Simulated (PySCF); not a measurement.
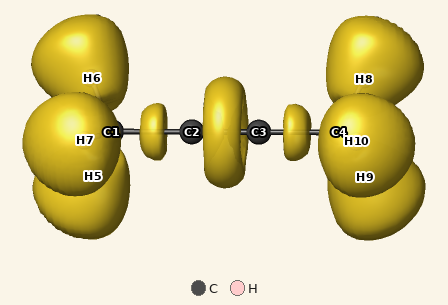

Figure. C$_{4}$H$_{6}$ (SMILES CC#CC). Isosurface of the ELF at 0.8 (yellow), seen across its widest extent. Only the valence region is drawn (cores and ρ < 0.01 e/Å³ removed).

Geometry: PBE0-D3(BJ)/def2-SVP.

Theory: DFT single point, gas phase, functional wB97X in PySCF.

Input file:

```
{"job": {"kind": "sp", "xc": "wB97X", "basis": "ma-def2-TZVP", "d3": "d3bj", "grid": 2}, "charge": 0, "multiplicity": 1}
C      2.046619    -0.101710     0.025287
C      0.603147    -0.029191     0.189900
C     -0.599675     0.031319     0.327016
C     -2.043193     0.103752     0.491626
H      2.502600     0.900796     0.048576
H      2.316351    -0.568238    -0.935485
H      2.510905    -0.697659     0.827015
H     -2.566700    -0.323246    -0.378482
H     -2.380607     1.146227     0.605141
H     -2.372003    -0.451956     1.384131
```

Command:

```sh
OMP_NUM_THREADS=1 python redox_run.py task.json out
```

Question: What do the ELF domains correspond to?

Answer: The ELF exceeds this value in three regions between bonded C–C atoms (shared pairs) and six regions around hydrogen nuclei.

Values along some short contacts:
C–C (1.21 Å): the ELF peaks at about 0.85 between the atoms; a multiple bond. C–H (1.10 Å): the ELF climbs to about 1 towards the hydrogen, as it does in any bond to H: a covalent bond by its length.

Timing: the PySCF run behind this (10 atoms in its input) took 9 s of wall time on one thread of Arm Neoverse V1, with a peak memory of 0.58 GiB. The host was shared with other jobs.
